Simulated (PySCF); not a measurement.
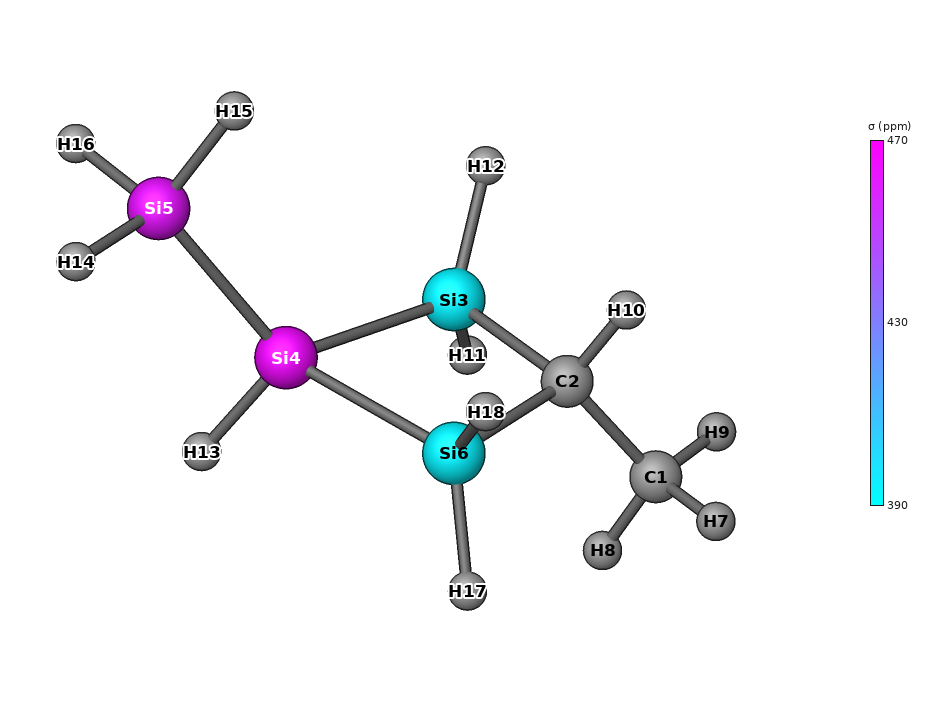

Atoms are coloured by their isotropic NMR shieldings (Si only, the others grey). The computed structure is the end point of a GFN2-xTB optimisation. No frequency run is at hand to confirm it as a minimum. Properties computed with GIAO PBE0/pcSseg-1 NMR shielding, non-relativistic, gas phase (PySCF 2.14.0).

List the isotropic NMR shieldings of the Si atoms.

```csv
atom,σ (ppm)
Si3,394.0
Si4,465.5
Si5,461.9
Si6,394.0
```

The geometry is semi-empirical. Around Si such bond lengths and angles can be off by a tenth of an ångström or more and by several degrees, and values that hang on the shape move with them.

Timing: the PBE0/pcSseg-1 NMR shielding run behind this (18 atoms in its input) took 72 s of wall time on one thread of Intel Xeon at 2.7 GHz, with a peak memory of 0.85 GiB. The host was shared with other jobs, which can slow a run.
